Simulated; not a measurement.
# Structure of AsP

AsP (space group F4̄3m, No. 216); a = 5.751 Å. This is the relaxed structure, by PBEsol.

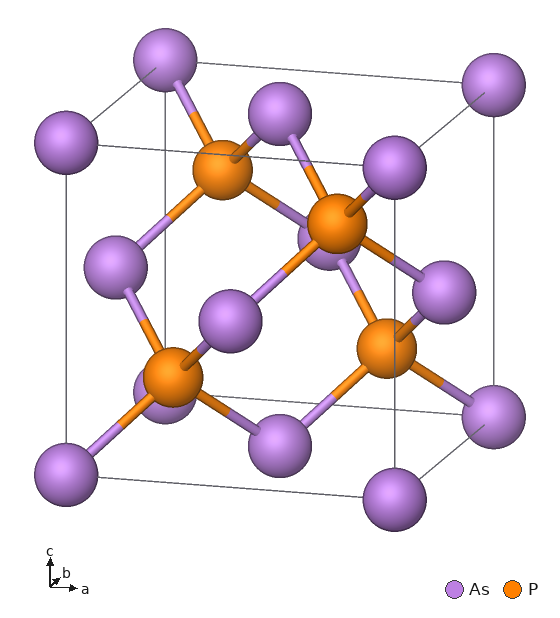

An atom on a face belongs half to this cell, one on an edge a quarter and one at a corner an eighth, since the neighbouring cells share it. That gives:

```
element        place  drawn  share of each  atoms
     As  at a corner      8            1/8      1
     As    on a face      6            1/2      3
      P       inside      4              1      4
```

So the cell holds 4 As and 4 P, which is four formula units of AsP.

Its volume is 190.19 Å³ and the atoms in it weigh 423.58 u, so the density is 423.58 × 1.6605 / 190.19 = 3.70 g/cm³.

This arrangement was built for the calculation; it isn't taken from a measured crystal.

The run (cell relaxation, PBEsol, AsP, 2 atoms, k-mesh 12×12×12, cutoff 420 eV) took 9.2 s on 2 threads of Arm Neoverse V2, shared host.
